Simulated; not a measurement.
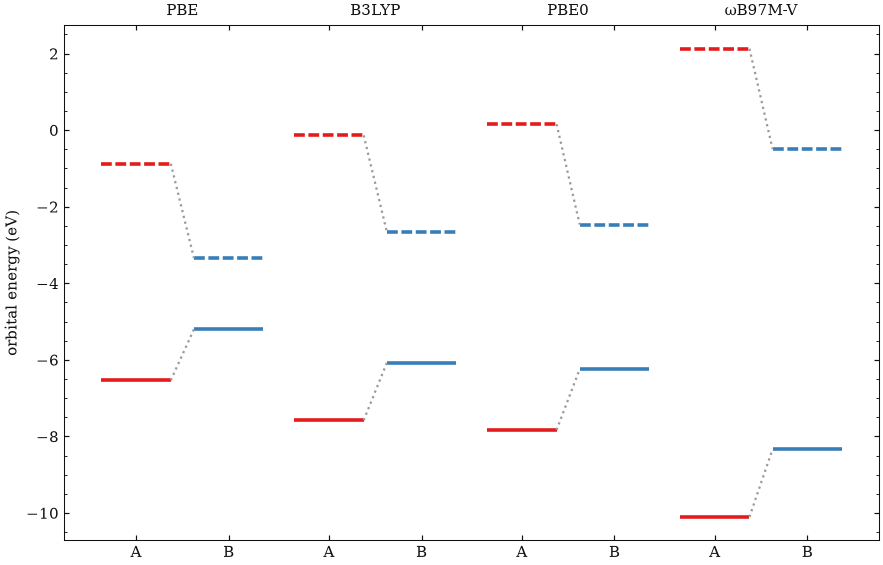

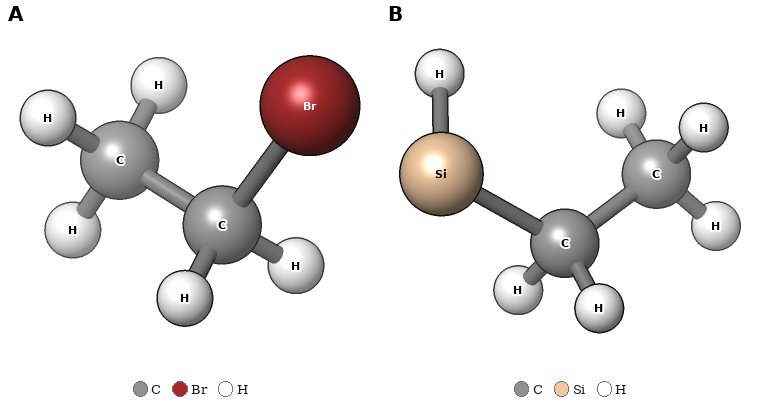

One change: A, C₂H₅Br (SMILES CCBr), becomes B, C₂H₆Si (SMILES CC[SiH]). Br on C is replaced by SiH. HOMO (solid) and LUMO (dashed) computed in def2-TZVPP at PBE0-D4/def2-TZVP geometries, both minima by their frequencies, gas phase. Empty levels above zero depend strongly on the basis.

### What does the change do to HOMO and LUMO?

PBE: the HOMO rises by 1.33 eV, the LUMO falls by 2.46 eV, and the separation goes from 5.66 to 1.86 eV. B3LYP: the HOMO rises by 1.50 eV, the LUMO falls by 2.52 eV, and the separation goes from 7.44 to 3.42 eV. PBE0: the HOMO rises by 1.59 eV, the LUMO falls by 2.62 eV, and the separation goes from 7.99 to 3.78 eV. ωB97M-V: the HOMO rises by 1.77 eV, the LUMO falls by 2.62 eV, and the separation goes from 12.23 to 7.84 eV.

### Do the functionals agree on the effect?

They agree on the direction for both levels; the HOMO shift lies between 1.33 and 1.77 eV and the LUMO shift between −2.62 and −2.46 eV, while the separations themselves differ by up to 6.6 eV between functionals.
